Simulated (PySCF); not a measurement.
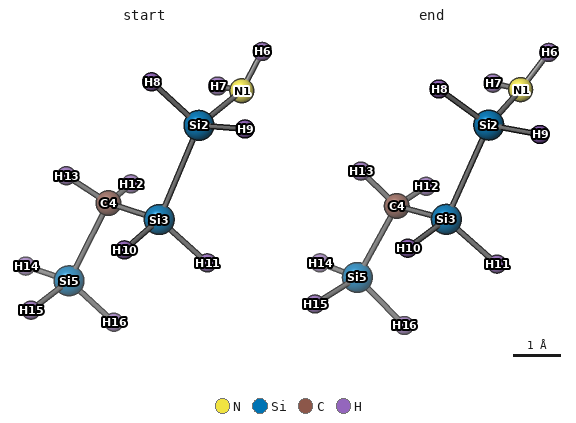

The structure of CH₁₁NSi₃ before (left) and after (right) a relaxation, at one scale.

Style: ball-and-stick. Shown from a free direction.

The start comes from GFN2-xTB. Its atoms were then displaced at random by about 0.03 Å.

Computed with PBE0-D3(BJ)/def2-SVP geometry optimisation, gas phase in PySCF 2.14.0, density-fitted response routines. 

Q: Describe what moved and what it gained.

A: After 12 geometry steps the energy has fallen by 0.737 eV. The largest move after the best rigid fit is that of H7, 0.28 Å. By element the largest moves are H 0.28 Å, N 0.24 Å, Si 0.09 Å, C 0.07 Å. Some distances before and after: C4–Si5 2.010 → 1.882 Å, Si5–H16 1.382 → 1.495 Å, C4–H12 1.035 → 1.104 Å, Si3–C4 1.827 → 1.894 Å. Bond angles that change, for instance: Si5–C4–H13 99.3° → 108.5°, Si3–C4–H13 117.4° → 109.2°, Si3–Si2–H8 115.2° → 108.5°.

The PBE0-D3(BJ)/def2-SVP geometry optimisation behind this (16 atoms in its input) needed 1.9 min on one thread of Intel Xeon Platinum 8375C, with a peak memory of 0.51 GiB. The host was shared with other jobs.
